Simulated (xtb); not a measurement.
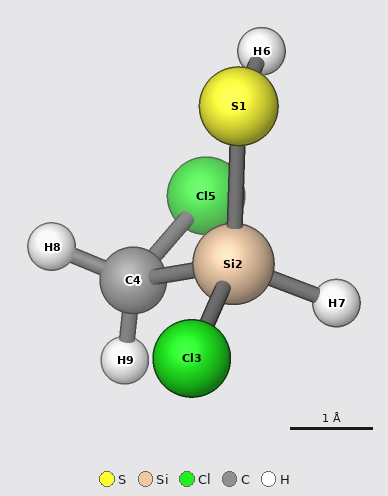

Figure 1. The input geometry (ball-and-stick view, seen at a tilt; atoms are numbered from 1 in the order of the input). Bond lengths as drawn: Cl–Si 2.02 Å, C–Cl 1.82 Å, C–H 1.09 Å, C–Si 1.92 Å, H–S 1.32 Å, H–Si 1.45 Å and S–Si 2.09 Å.

Run report: CH4Cl2SSi, frequency calculation

The run: frequency calculation of CH4Cl2SSi, SMILES S[SiH](Cl)CCl. Method and program: GFN1-xTB (xtb 6.7.1).

The geometry was optimised with GFN1-xTB.

## What the program printed
```
* xtb version 6.7.1
   ID    Z sym.   atoms
    1   16 S      1
    2   14 Si     2
    3   17 Cl     3, 5
    4    6 C      4
    5    1 H      6-9

           -------------------------------------------------
          |                Calculation Setup                |
           -------------------------------------------------

          program call               : xtb mol.xyz --hess --input xtb.inp --gfn 1
          coordinate file            : mol.xyz
          omp threads                :                     1

molecular fragmentation (1/2 indicates fragments):
111111211
# atoms in fragment 1/2:     8     1
 fragment masses (1/2) :      146.09        1.01
CMA distance (Bohr)    :   3.411
constraining FC (au)   :  0.0500

           -------------------------------------------------
          |                 G F N 1 - x T B                 |
           -------------------------------------------------

      * Hamiltonian:
        H0-scaling (s, p, d)           1.850000    2.250000    2.000000
        zeta-weighting                 0.000000
      * Dispersion:
        s8                             2.400000
        a1                             0.630000
        a2                             5.000000
        s9                             0.000000
      * Repulsion:
        kExp                           1.500000
        rExp                           1.000000
      * Coulomb:
        alpha                          2.000000
        third order                    atomic
        anisotropic                    false
      * Halogen bond correction:
        rad-scale                      1.300000
        damping                        0.440000

          ...................................................
          :                      SETUP                      :
          :.................................................:
          :  # basis functions                  52          :
          :  # atomic orbitals                  48          :
          :  # shells                           22          :
          :  # electrons                        32          :
          :  # halogen bonds                     2          :
          :  max. iterations                   250          :
          :  Hamiltonian                  GFN1-xTB          :
          :  restarted?                      false          :
          :  GBSA solvation                  false          :
          :  PC potential                    false          :
          :  electronic temp.          300.0000000     K    :
          :  accuracy                    1.0000000          :
          :  -> integral cutoff          0.2500000E+02      :
          :  -> integral neglect         0.1000000E-07      :
          :  -> SCF convergence          0.1000000E-05 Eh   :
          :  -> wf. convergence          0.2000000E-04 e    :
          :  Broyden damping             0.4000000          :
          :  net charge                          0          :
          :  unpaired electrons                  0          :
          ...................................................

 iter      E             dE          RMSdq      gap      omega  full diag
   1    -18.5288035 -0.185288E+02  0.653E+00    5.87       0.0  T
   2    -18.5388809 -0.100774E-01  0.388E+00    5.91       1.0  T
   3    -18.5351540  0.372695E-02  0.788E-01    5.84       1.0  T
   4    -18.5404786 -0.532464E-02  0.169E-01    5.88       1.0  T
   5    -18.5406347 -0.156042E-03  0.381E-02    5.88       1.0  T
   6    -18.5406399 -0.518351E-05  0.677E-03    5.88       4.9  T
   7    -18.5406399 -0.191583E-07  0.351E-03    5.89       9.5  T
   8    -18.5406400 -0.790158E-07  0.105E-03    5.89      31.8  T
   9    -18.5406400 -0.683339E-08  0.118E-04    5.89     282.8  T
  10    -18.5406400 -0.401492E-10  0.193E-05    5.89    1728.2  T

   *** convergence criteria satisfied after 10 iterations ***

         #    Occupation            Energy/Eh            Energy/eV
      -------------------------------------------------------------
         1        2.0000           -0.9130229             -24.8446
       ...           ...                  ...                  ...
        10        2.0000           -0.4858351             -13.2202
        11        2.0000           -0.4826864             -13.1346
        12        2.0000           -0.4686809             -12.7535
        13        2.0000           -0.4525434             -12.3143
        14        2.0000           -0.4469559             -12.1623
        15        2.0000           -0.4349738             -11.8362
        16        2.0000           -0.4233585             -11.5202 (HOMO)
        17                         -0.2070810              -5.6350 (LUMO)
        18                         -0.1592549              -4.3335
        19                         -0.1588582              -4.3228
        20                         -0.1335328              -3.6336
        21                         -0.1313272              -3.5736
       ...                                ...                  ...
        48                          1.4290861              38.8874
      -------------------------------------------------------------
                  HL-Gap            0.2162775 Eh            5.8852 eV
             Fermi-level           -0.3152197 Eh           -8.5776 eV

 SCC (total)                   0 d,  0 h,  0 min,  0.019 sec
 SCC setup                      ...        0 min,  0.000 sec (  0.558%)
 Dispersion                     ...        0 min,  0.000 sec (  0.190%)
 classical contributions        ...        0 min,  0.000 sec (  0.110%)
 integral evaluation            ...        0 min,  0.005 sec ( 24.493%)
 iterations                     ...        0 min,  0.005 sec ( 29.185%)
 molecular gradient             ...        0 min,  0.008 sec ( 44.120%)
 printout                       ...        0 min,  0.000 sec (  1.285%)

         :::::::::::::::::::::::::::::::::::::::::::::::::::::
         ::                     SUMMARY                     ::
         :::::::::::::::::::::::::::::::::::::::::::::::::::::
         :: total energy             -18.448316504864 Eh    ::
         :: gradient norm              0.000051001117 Eh/a0 ::
         :: HOMO-LUMO gap              5.885209990510 eV    ::
         ::.................................................::
         :: SCC energy               -18.540639956985 Eh    ::
         :: -> electrostatic           0.006528832248 Eh    ::
         :: repulsion energy           0.097060974882 Eh    ::
         :: dispersion energy         -0.004737522761 Eh    ::
         :: halogen bond corr.         0.000000000000 Eh    ::
         :: add. restraining           0.000000000000 Eh    ::
         :: total charge              -0.000000000000 e     ::
         :::::::::::::::::::::::::::::::::::::::::::::::::::::

           -------------------------------------------------
          |                Numerical Hessian                |
           -------------------------------------------------
step length          :   0.00500
SCC accuracy         :   0.30000
Hessian scale factor :   1.00000
frozen atoms in %    :   0.00000    0
RMS gradient         :   0.00005
estimated CPU  time      0.02 min

writing file <hessian>.

 projected vibrational frequencies (cm⁻¹)
eigval :       -0.00    -0.00    -0.00     0.00     0.00     0.00
eigval :       86.28   104.76   155.11   163.82   216.87   272.58
eigval :      528.31   600.23   628.83   646.06   692.76   725.79
eigval :      748.64   790.82  1061.41  1147.75  1426.45  2208.16
eigval :     2648.24  3010.62  3028.57
           -------------------------------------------------
          |                Property Printout                |
           -------------------------------------------------

    * Orbital Energies and Occupations

         #    Occupation            Energy/Eh            Energy/eV
      -------------------------------------------------------------
         1        2.0000           -0.9130227             -24.8446
       ...           ...                  ...                  ...
         4        2.0000           -0.6331840             -17.2298
         5        2.0000           -0.5925838             -16.1250
         6        2.0000           -0.5392149             -14.6728
         7        2.0000           -0.5365057             -14.5991
         8        2.0000           -0.5223776             -14.2146
         9        2.0000           -0.4930132             -13.4156
        10        2.0000           -0.4858350             -13.2202
        11        2.0000           -0.4826862             -13.1346
        12        2.0000           -0.4686807             -12.7535
        13        2.0000           -0.4525432             -12.3143
        14        2.0000           -0.4469558             -12.1623
        15        2.0000           -0.4349736             -11.8362
        16        2.0000           -0.4233583             -11.5202 (HOMO)
        17                         -0.2070808              -5.6350 (LUMO)
        18                         -0.1592548              -4.3335
        19                         -0.1588580              -4.3227
        20                         -0.1335326              -3.6336
        21                         -0.1313271              -3.5736
        22                         -0.0944658              -2.5705
        23                         -0.0881284              -2.3981
        24                         -0.0755614              -2.0561
        25                         -0.0564770              -1.5368
        26                         -0.0528080              -1.4370
        27                         -0.0497698              -1.3543
       ...                                ...                  ...
        48                          1.4290861              38.8874
      -------------------------------------------------------------
                  HL-Gap            0.2162776 Eh            5.8852 eV
             Fermi-level           -0.3152195 Eh           -8.5776 eV

  Mulliken/CM5 charges         n(s)   n(p)   n(d)
     1S    -0.18762 -0.23050   1.879  4.319 -0.011
     2Si    0.30115  0.08691   1.146  1.581  0.972
     3Cl   -0.11096 -0.06551   1.888  5.232 -0.008
     4C    -0.03149 -0.09567   1.057  2.975  0.000
     5Cl   -0.13798 -0.13974   1.947  5.205 -0.014
     6H     0.15579  0.22993   0.844  0.000  0.000
     7H    -0.06341  0.02760   1.063  0.000  0.000
     8H     0.03637  0.09262   0.964  0.000  0.000
     9H     0.03814  0.09436   0.962  0.000  0.000

Wiberg/Mayer (AO) data.
largest (>0.10) Wiberg bond orders for each atom

 ---------------------------------------------------------------------------
     #   Z sym  total        # sym  WBO       # sym  WBO       # sym  WBO
 ---------------------------------------------------------------------------
     1  16 S    2.367 --     2 Si   1.368     6 H    0.921
     2  14 Si   4.883 --     3 Cl   1.377     1 S    1.368     4 C    0.946
                             7 H    0.925     5 Cl   0.174
     3  17 Cl   1.456 --     2 Si   1.377
     4   6 C    3.843 --     9 H    0.968     8 H    0.966     2 Si   0.946
                             5 Cl   0.890
     5  17 Cl   1.116 --     4 C    0.890     2 Si   0.174
     6   1 H    0.989 --     1 S    0.921
     7   1 H    0.994 --     2 Si   0.925
     8   1 H    1.015 --     4 C    0.966
     9   1 H    1.013 --     4 C    0.968
 ---------------------------------------------------------------------------

Topologies differ in total number of bonds
Writing topology from bond orders to xtbtopo.mol

 dipole moment from electron density (au)
     X       Y       Z
  -0.5881  -0.0179   0.0615  total (Debye):    1.504

           -------------------------------------------------
          |               Frequency Printout                |
           -------------------------------------------------
 projected vibrational frequencies (cm⁻¹)
eigval :       -0.00    -0.00    -0.00     0.00     0.00     0.00
eigval :       86.28   104.76   155.11   163.82   216.87   272.58
eigval :      528.31   600.23   628.83   646.06   692.76   725.79
Molecule has no symmetry elements
It seems to be the C1 point group
eigval :      748.64   790.82  1061.41  1147.75  1426.45  2208.16
eigval :     2648.24  3010.62  3028.57
 reduced masses (amu)
   1: 28.54   2: 29.78   3: 32.60   4: 32.54   5: 31.67   6: 30.03   7: 25.38   8: 27.40
   9: 30.97  10: 26.48  11: 22.42  12:  3.45  13: 25.98  14: 14.22  15: 19.30  16:  4.37
  17: 18.49  18: 16.44  19:  4.38  20:  2.60  21:  1.80  22:  3.21  23:  1.90  24:  1.84
  25:  1.94  26:  1.55  27:  2.03
 IR intensities (km·mol⁻¹)
   1:  0.06   2:  0.05   3:  0.11   4:  0.15   5:  0.04   6:  0.02   7:  5.35   8: 17.10
   9:  3.10  10: 26.02  11: 30.55  12: 21.76  13: 72.55  14: 99.94  15:167.82  16: 29.21
  17:209.66  18: 17.97  19:267.56  20:188.15  21: 11.13  22: 12.75  23: 19.03  24:215.32
  25:143.43  26: 13.73  27: 15.36
 Raman intensities (Ä⁴*amu⁻¹)
   1:  0.00   2:  0.00   3:  0.00   4:  0.00   5:  0.00   6:  0.00   7:  0.00   8:  0.00
   9:  0.00  10:  0.00  11:  0.00  12:  0.00  13:  0.00  14:  0.00  15:  0.00  16:  0.00
  17:  0.00  18:  0.00  19:  0.00  20:  0.00  21:  0.00  22:  0.00  23:  0.00  24:  0.00
  25:  0.00  26:  0.00  27:  0.00
 output can be read by thermo (or use thermo option).
 writing <g98.out> molden fake output.
 recommended (thermochemical) frequency scaling factor: 1.0
           -------------------------------------------------
          |             Thermodynamic Functions             |
           -------------------------------------------------

c1  symmetry found (for desy threshold:  0.10E-01) used in thermo

          ...................................................
          :                      SETUP                      :
          :.................................................:
          :  # frequencies                          21      :
          :  # imaginary freq.                       0      :
          :  linear?                             false      :
          :  only rotor calc.                    false      :
          :  symmetry                               c1      :
          :  rotational number                       1      :
          :  scaling factor                  1.0000000      :
          :  rotor cutoff                   50.0000000 cm⁻¹ :
          :  imag. cutoff                  -20.0000000 cm⁻¹ :
          :.................................................:

    mode    ω/cm⁻¹     T·S(HO)/kcal·mol⁻¹    T·S(FR)/kcal·mol⁻¹   T·S(vib)
   ------------------------------------------------------------------------
       1     86.28    -1.11587 ( 89.87%)    -0.89478 ( 10.13%)    -1.09347
       2    104.76    -1.00290 ( 95.07%)    -0.83731 (  4.93%)    -0.99473
       3    155.11    -0.77776 ( 98.93%)    -0.72110 (  1.07%)    -0.77716
       4    163.82    -0.74692 ( 99.14%)    -0.70491 (  0.86%)    -0.74656
       5    216.87    -0.59184 ( 99.72%)    -0.62182 (  0.28%)    -0.59192
       6    272.58    -0.47101 ( 99.89%)    -0.55410 (  0.11%)    -0.47111
   ------------------------------------------------------------------------

   temp. (K)  partition function   enthalpy   heat capacity  entropy
                                   cal/mol     cal/K/mol   cal/K/mol   J/K/mol
 298.15  VIB   77.6                 3028.910     18.877     18.701
         ROT  0.510E+06              888.752      2.981     29.099
         INT  0.396E+08             3917.662     21.858     47.800
         TR   0.173E+28             1481.254      4.968     40.850
         TOT                        5398.9160    26.8258    88.6500   370.9114

       T/K    H(0)-H(T)+PV         H(T)/Eh          T*S/Eh         G(T)/Eh
   ------------------------------------------------------------------------
    298.15    0.860372E-02    0.561993E-01    0.421205E-01    0.140789E-01
   ------------------------------------------------------------------------

         :::::::::::::::::::::::::::::::::::::::::::::::::::::
         ::                  THERMODYNAMIC                  ::
         :::::::::::::::::::::::::::::::::::::::::::::::::::::
         :: total free energy         -18.434237619755 Eh   ::
         ::.................................................::
         :: total energy              -18.448316504864 Eh   ::
         :: zero point energy           0.047595622529 Eh   ::
         :: G(RRHO) w/o ZPVE           -0.033516737420 Eh   ::
         :: G(RRHO) contrib.            0.014078885109 Eh   ::
         :::::::::::::::::::::::::::::::::::::::::::::::::::::

           -------------------------------------------------
          | TOTAL ENERGY              -18.448316504864 Eh   |
          | TOTAL ENTHALPY            -18.392117162110 Eh   |
          | TOTAL FREE ENERGY         -18.434237619755 Eh   |
          | GRADIENT NORM               0.000051003663 Eh/α |
          | HOMO-LUMO GAP               5.885211827904 eV   |
           -------------------------------------------------

------------------------------------------------------------------------
------------------------------------------------------------------------
 total:
 *  cpu-time:     0 d,  0 h,  0 min,  1.004 sec
 * ratio c/w:     0.991 speedup
 SCF:
 *  cpu-time:     0 d,  0 h,  0 min,  0.018 sec
 * ratio c/w:     0.987 speedup
 analytical hessian:
 *  cpu-time:     0 d,  0 h,  0 min,  0.974 sec
 * ratio c/w:     0.991 speedup
```

## File vibspectrum
```
$vibrational spectrum
#  mode     symmetry     wave number   IR intensity    selection rules
#                         cm**(-1)      (km*mol⁻¹)        IR
     1                      -0.00         0.00000          -
     2                      -0.00         0.00000          -
     3                      -0.00         0.00000          -
     4                       0.00         0.00000          -
     5                       0.00         0.00000          -
     6                       0.00         0.00000          -
     7        a             86.28         5.34992         YES
     8        a            104.76        17.09982         YES
     9        a            155.11         3.10360         YES
    10        a            163.82        26.02088         YES
    11        a            216.87        30.55414         YES
    12        a            272.58        21.75711         YES
    13        a            528.31        72.54689         YES
    14        a            600.23        99.93652         YES
    15        a            628.83       167.82002         YES
    16        a            646.06        29.21432         YES
    17        a            692.76       209.66214         YES
    18        a            725.79        17.97493         YES
    19        a            748.64       267.55735         YES
    20        a            790.82       188.14764         YES
    21        a           1061.41        11.13050         YES
    22        a           1147.75        12.75481         YES
    23        a           1426.45        19.03120         YES
    24        a           2208.16       215.32227         YES
    25        a           2648.24       143.43099         YES
    26        a           3010.62        13.73270         YES
    27        a           3028.57        15.35885         YES
$end
```

## Standard error
```
normal termination of xtb
```

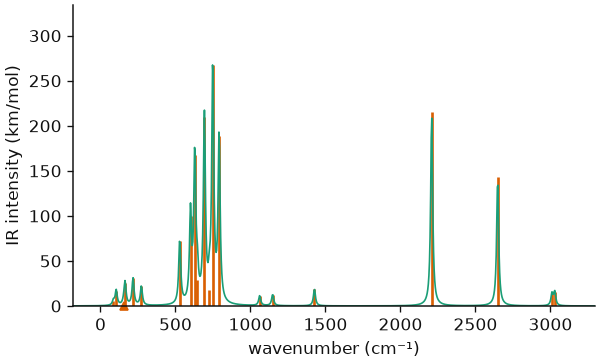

Figure 2. Harmonic infrared spectrum, unscaled: sticks (degenerate modes added up, dark ones marked on the axis) with a Lorentzian envelope of 16 cm⁻¹ full width, scaled to the tallest stick. 21 modes from 86 to 3029 cm⁻¹, none imaginary. The strongest line is at 749 cm⁻¹ (268 km/mol).

This output came from the following input.

## Input file (mol.xyz)
```
9

S      0.990352     1.904891    -0.629522
Si     0.795985    -0.134055    -0.238599
Cl     2.453794    -0.627904     0.806809
C     -0.803290    -0.573590     0.730109
Cl    -1.979303    -0.138727    -0.583938
H     -0.148197     2.137749    -1.252112
H      0.757483    -0.967423    -1.423226
H     -1.075633     0.017946     1.606890
H     -0.991201    -1.618899     0.983589
```

## File xtb.inp
```
$symmetry
   desy=0.01
$end
```

Command:
```bash
xtb mol.xyz --hess --input xtb.inp --gfn 1 > xtb.out
```

## Results in brief

- outcome: converged
- electrons treated: 32
- total energy: −18.448317 hartree
- dispersion energy: −0.004738 hartree
- basis functions: 52
- HOMO: −11.52 eV
- LUMO: −5.63 eV
- zero-point energy: 0.047596 hartree
- dipole moment: 1.50 D
- wavenumbers, lowest and highest: 86 and 3029 cm⁻¹
- hardware: 1 thread of Intel Xeon @ 2.50GHz (Skylake/Cascade Lake), 189 GiB of memory available, shared host
- wall time: 1.1 s
- peak memory: 0.071 GiB

Settings chosen away from the usual ones: method = gfn1-xtb; task = frequencies; x = {"symmetry_threshold": 0.01}; geo = {"prev": "A"}.
